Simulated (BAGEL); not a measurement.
**C2H4BFS (SMILES C=CSBF) at HF/6-31G(d) (density fitting with qzvpp-jkfit, spherical functions)**

Aim: the vertical singlet–triplet gap of C2H4BFS at HF/6-31G* (density fitting with qzvpp-jkfit, spherical functions), from 2 runs. 

The calculation is run with BAGEL 1.2.2.

2 further runs of the same task are left out: 2 that didn't finish.

## Step 1: The molecule

C2H4BFS: 9 atoms, total charge 0, spin state singlet. As SMILES, `C=CSBF`. The coordinates come from a GFN2-xTB relaxation. This is one conformer, not always the lowest.

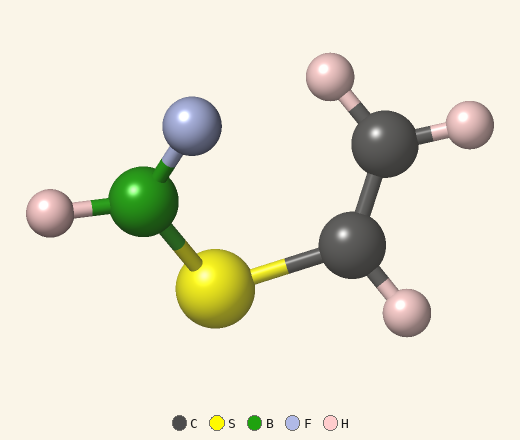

The structure, seen from a chosen angle (carbon dark grey, sulfur yellow, boron green, fluorine light blue, hydrogen pink).

## Step 2: The energy at HF/6-31G(d) (density fitting with qzvpp-jkfit, spherical functions)

The input, hf.json:

```json
{ "bagel" : [

{
  "title" : "molecule",
  "basis" : "6-31gs.json",
  "df_basis" : "qzvpp-jkfit",
  "angstrom" : true,
  "geometry" : [
    { "atom" : "C", "xyz" : [    0.314210,   -0.829240,   -1.162870 ] },
    { "atom" : "C", "xyz" : [    0.569340,   -1.004450,    0.118080 ] },
    { "atom" : "S", "xyz" : [   -0.363990,   -0.303720,    1.464740 ] },
    { "atom" : "B", "xyz" : [   -0.715700,    1.364800,    0.981420 ] },
    { "atom" : "F", "xyz" : [   -0.271300,    1.870360,   -0.152360 ] },
    { "atom" : "H", "xyz" : [    0.925250,   -1.300330,   -1.913950 ] },
    { "atom" : "H", "xyz" : [   -0.489450,   -0.208100,   -1.516850 ] },
    { "atom" : "H", "xyz" : [    1.359750,   -1.642070,    0.479810 ] },
    { "atom" : "H", "xyz" : [   -1.328110,    2.052740,    1.701990 ] }
  ]
},
{ "title" : "hf" },
{ "title" : "print", "file" : "orbitals.molden", "orbitals" : true }

]}
```

The basis set 6-31G* is read from a file made from the Basis Set Exchange's data (not shown).

Launch:

```
BAGEL_NUM_THREADS=1 BAGEL hf.json > hf.out
```

Output:

```text
* using 1 threads per process

  ===============================================================
  ===============================================================

  *** Geometry ***

  { "atom" : "C", "xyz" : [      0.593771,     -1.567036,     -2.197506 ] },
  { "atom" : "C", "xyz" : [      1.075897,     -1.898135,      0.223139 ] },
  { "atom" : "S", "xyz" : [     -0.687841,     -0.573948,      2.767957 ] },
  { "atom" : "B", "xyz" : [     -1.352477,      2.579098,      1.854615 ] },
  { "atom" : "F", "xyz" : [     -0.512683,      3.534468,     -0.287919 ] },
  { "atom" : "H", "xyz" : [      1.748469,     -2.457268,     -3.616841 ] },
  { "atom" : "H", "xyz" : [     -0.924926,     -0.393252,     -2.866431 ] },
  { "atom" : "H", "xyz" : [      2.569555,     -3.103063,      0.906709 ] },
  { "atom" : "H", "xyz" : [     -2.509764,      3.879116,      3.216295 ] },

  Number of auxiliary basis functions:      502

  Since a DF basis is specified, we compute 2- and 3-index integrals:
    o Being stored without compression. Storage requirement is 0.027 GB

  Number of basis functions:       82
  Number of electrons      :       46

    * METHOD: MOLECULE                             0.27

  *** RHF ***

  === Nuclear Repulsion ===
   200.0857091103

      * DIIS with orbital gradients will be used.

  === RHF iteration (6-31gs.json) ===
      0       -599.58689046          0.01706484           0.07
      1       -599.70084749          0.00972127           0.06
      2       -599.74246979          0.00172399           0.06
      3       -599.74465490          0.00032890           0.06
      4       -599.74474458          0.00011062           0.06
      5       -599.74476219          0.00003227           0.06
      6       -599.74476376          0.00000950           0.06
      7       -599.74476387          0.00000400           0.06
      8       -599.74476389          0.00000118           0.06
      9       -599.74476389          0.00000052           0.06
     10       -599.74476389          0.00000017           0.06
     11       -599.74476389          0.00000007           0.06
     12       -599.74476389          0.00000002           0.06
     13       -599.74476389          0.00000001           0.06
    * SCF iteration converged.

    * Permanent dipole moment:
           (   -0.139235,     0.184514,     0.315250) a.u.

    * METHOD: HF                                   1.07

    * METHOD: PRINT                                0.02

  ===============================================================
```

It took 1.5 s on 1 thread of Arm Neoverse V1, shared host; peak memory 0.12 GiB.

## Step 3: The triplet at the same level

The input, input.json:

```json
{ "bagel" : [

{
  "title" : "molecule",
  "basis" : "6-31gs.json",
  "df_basis" : "qzvpp-jkfit",
  "angstrom" : true,
  "geometry" : [
    { "atom" : "C", "xyz" : [       0.314210,      -0.829240,      -1.162870 ] },
    { "atom" : "C", "xyz" : [       0.569340,      -1.004450,       0.118080 ] },
    { "atom" : "S", "xyz" : [      -0.363990,      -0.303720,       1.464740 ] },
    { "atom" : "B", "xyz" : [      -0.715700,       1.364800,       0.981420 ] },
    { "atom" : "F", "xyz" : [      -0.271300,       1.870360,      -0.152360 ] },
    { "atom" : "H", "xyz" : [       0.925250,      -1.300330,      -1.913950 ] },
    { "atom" : "H", "xyz" : [      -0.489450,      -0.208100,      -1.516850 ] },
    { "atom" : "H", "xyz" : [       1.359750,      -1.642070,       0.479810 ] },
    { "atom" : "H", "xyz" : [      -1.328110,       2.052740,       1.701990 ] }
  ]
},

{ "title" : "uhf", "charge" : 0, "nopen" : 2 },

{ "title" : "print", "file" : "orbitals.molden", "orbitals" : true }

]}
```

The basis set 6-31G* is read from a file made from the Basis Set Exchange's data (not shown).

Launch:

```
BAGEL_NUM_THREADS=1 BAGEL input.json > input.out
```

Output:

```text
* using 1 threads per process

  ===============================================================
  ===============================================================

  *** Geometry ***

  { "atom" : "C", "xyz" : [      0.593771,     -1.567036,     -2.197506 ] },
  { "atom" : "C", "xyz" : [      1.075897,     -1.898135,      0.223139 ] },
  { "atom" : "S", "xyz" : [     -0.687841,     -0.573948,      2.767957 ] },
  { "atom" : "B", "xyz" : [     -1.352477,      2.579098,      1.854615 ] },
  { "atom" : "F", "xyz" : [     -0.512683,      3.534468,     -0.287919 ] },
  { "atom" : "H", "xyz" : [      1.748469,     -2.457268,     -3.616841 ] },
  { "atom" : "H", "xyz" : [     -0.924926,     -0.393252,     -2.866431 ] },
  { "atom" : "H", "xyz" : [      2.569555,     -3.103063,      0.906709 ] },
  { "atom" : "H", "xyz" : [     -2.509764,      3.879116,      3.216295 ] },

  Number of auxiliary basis functions:      502

  Since a DF basis is specified, we compute 2- and 3-index integrals:
    o Being stored without compression. Storage requirement is 0.027 GB

  Number of basis functions:       82
  Number of electrons      :       46

    * METHOD: MOLECULE                             0.27

  *** Open-shell HF ***

  === Nuclear Repulsion ===
   200.0857091103

      * DIIS with orbital gradients will be used.

  === UHF iteration (6-31gs.json) ===
      0       -599.36809375          0.03696454           0.13
      1       -599.50019285          0.02458547           0.12
      2       -599.55462494          0.01727026           0.12
      3       -599.59946290          0.00300401           0.12
      4       -599.61023035          0.00228508           0.12
      5       -599.61792649          0.00136044           0.12
      6       -599.62090242          0.00036283           0.12
      7       -599.62099847          0.00017095           0.13
      8       -599.62103953          0.00007751           0.13
      9       -599.62105194          0.00003836           0.13
     10       -599.62105512          0.00001327           0.13
     11       -599.62105572          0.00000570           0.13
     12       -599.62105583          0.00000280           0.13
     13       -599.62105586          0.00000152           0.13
     14       -599.62105588          0.00000075           0.13
     15       -599.62105588          0.00000033           0.13
     16       -599.62105588          0.00000019           0.12
     17       -599.62105588          0.00000010           0.12
     18       -599.62105588          0.00000005           0.13
     19       -599.62105588          0.00000002           0.13
     20       -599.62105588          0.00000001           0.13
     21       -599.62105588          0.00000000           0.13
    * SCF iteration converged.

    * S^2 (UHF) is 2.0253

    * Permanent dipole moment:
           (   -0.163058,     0.211181,     0.224235) a.u.

    * METHOD: UHF                                  2.94

    * METHOD: PRINT                                0.02

  ===============================================================
```

It took 3.6 s on 1 thread of Arm Neoverse V1, shared host; peak memory 0.12 GiB.

## Step 4: Summary of results

At HF/6-31G* (density fitting with qzvpp-jkfit, spherical functions):

| quantity | value |
| --- | --- |
| singlet: total energy | -599.74476 Eh |
| singlet: dipole moment | 0.99 D |
| singlet: HOMO energy | -9.56 eV |
| singlet: LUMO energy | 3.46 eV |
| singlet: HOMO–LUMO gap | 13.02 eV |
| triplet: total energy | -599.62106 Eh |
| triplet: dipole moment | 0.89 D |
| triplet: ⟨S²⟩ | 2.025 |
| vertical energy of the triplet above the singlet | 3.366 eV |

What this shows: At this shape the triplet lies 3.37 eV (325 kJ/mol) above the singlet.
